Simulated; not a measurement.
# Layer-resolved density of states of Ag(531)

The density of states of Ag(531), projected onto the atoms of each layer (PBE, 12 × 12 k-points in the plane). Symbols along the top name the layers, the dashed line is the Fermi level. The brightest or darkest 1 % of values share one colour.

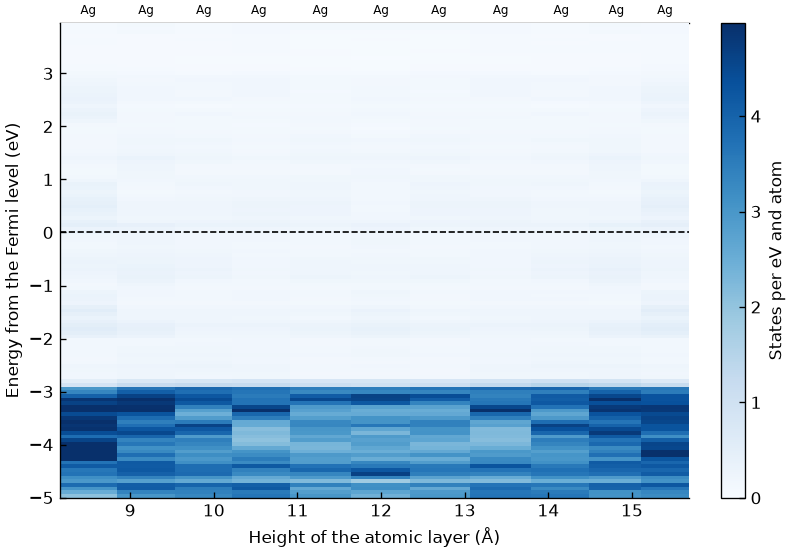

Within 1 eV of the Fermi level the lowest layer holds 0.29 states per eV and atom, the topmost 0.28 and the middle one 0.20. Near the lower face the layers keep the bulk's spacing, near the upper one they are relaxed.

Unless a measurement is named, the values are calculated.

Cost of the run (SCF and DOS, PBE, Ag, 11 atoms, k-mesh 12×12×1, cutoff 420 eV): 2.1 min of wall time on 4 threads of Intel Xeon Platinum 8559C (Emerald Rapids), shared host.
